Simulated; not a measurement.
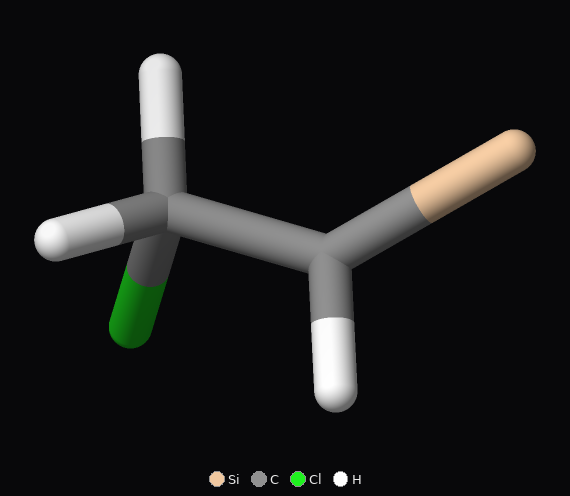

Every bond is drawn as one stick, whatever its order.

The computed structure is the end point of a PBE0-D4/def2-TZVP optimisation. No frequency run is at hand to confirm it as a minimum.

Identify the structure.

Formula C2H3ClSi. This geometry has C1 symmetry. Coordination: 1 C trigonal planar; 1 C tetrahedral.

The parts below concern this one geometry. Atoms keep their numbers from picture to picture.

## Shape

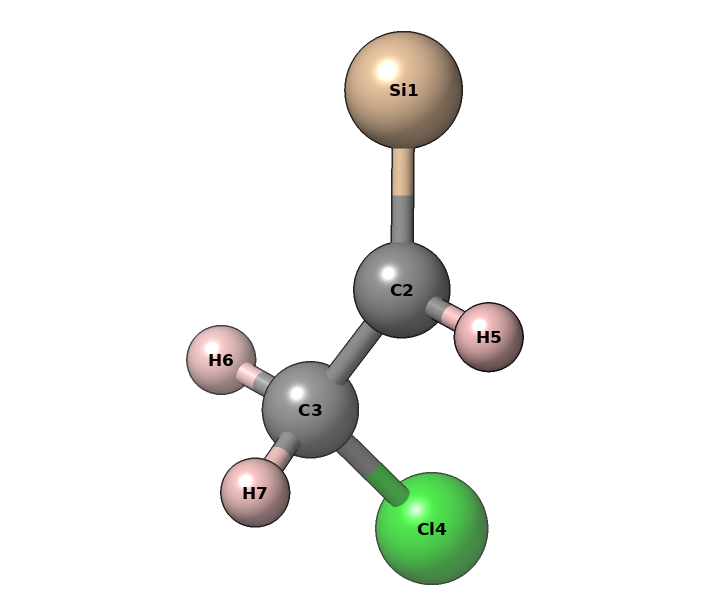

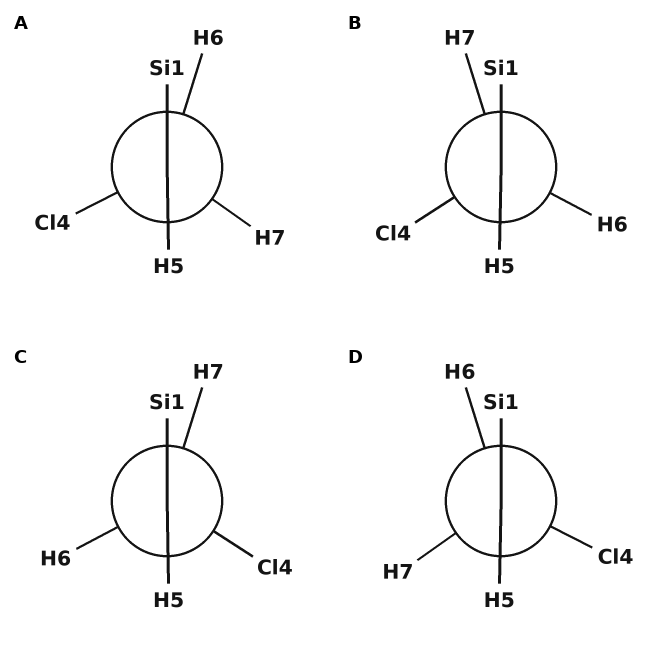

Atoms fade into the background with distance from the viewer. Bonds that would overlap in a projection are set slightly apart. No frequency run is at hand to confirm it as a minimum.

Question: Which Newman projection shows the view along C2–C3, with C2 in front?

Answer: D. The torsion angle Si1–C2–C3–Cl4 is 117°, anticlinal.

## Electronic properties

No frequency run is at hand to confirm it as a minimum. Level of theory: RKS PBE0-D4/def2-TZVPP.

Computed properties:

- HOMO energy (Kohn–Sham orbital): −6.70 eV
- LUMO energy (Kohn–Sham orbital): −2.91 eV
- HOMO–LUMO gap: 3.79 eV
- dispersion correction: −14.2 kJ/mol

## Dipole moment

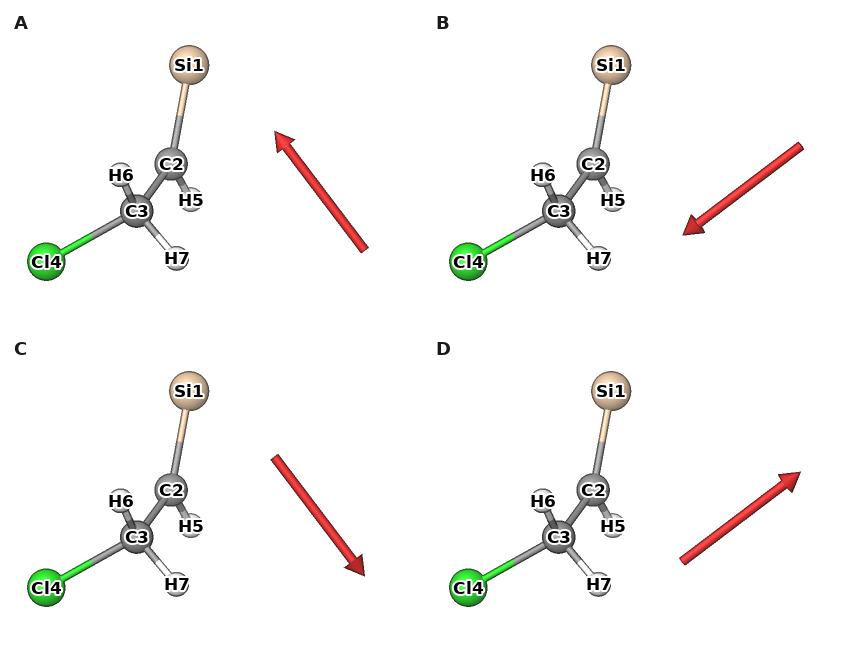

The same molecule four times, each with an arrow. No frequency run is at hand to confirm it as a minimum. Method: RKS PBE0-D4/def2-TZVP.

Question: Which arrow points along the dipole moment, from the negative to the positive end?

Answer: D. The dipole moment is 2.24 D; it points from the side of Cl4 to the side of Si1 (the outermost atoms at the two ends).

## Charges

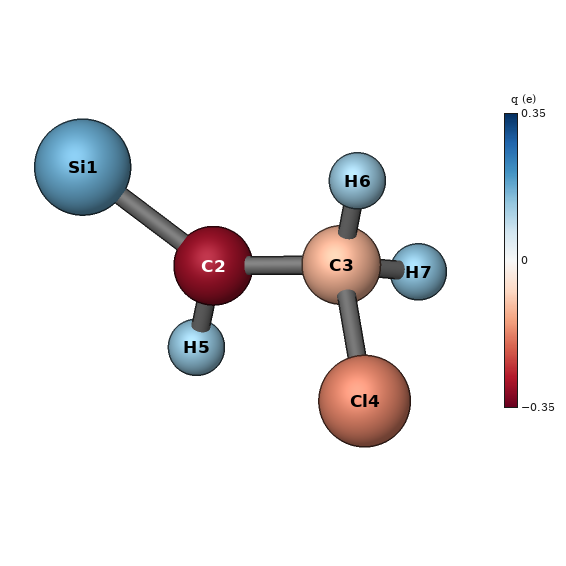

Atoms are coloured by their Mulliken charges. No frequency run is at hand to confirm it as a minimum. Properties computed with RKS PBE0-D4/def2-TZVP.

List the Mulliken charges.

| atom | value (e) |
| --- | --- |
| Si1 | 0.18 |
| C2 | −0.30 |
| C3 | −0.12 |
| Cl4 | −0.17 |
| H5 | 0.14 |
| H6 | 0.13 |
| H7 | 0.15 |

Mulliken values depend strongly on the basis set and can even reverse the polarity of a bond.

Wall-clock times with 7 atoms in the input: PBE0-D4/def2-TZVPP, 5 s; PBE0-D4/def2-TZVP, 62 s. They ran on 2 threads of Arm Neoverse N1. Launch command: `dft run in.yaml --threads 2 --pin off --events-out ev --progress --plain --max-ram 4352MiB`. Each time covers all that its run computed. The hosts were shared, and the program was a development build.
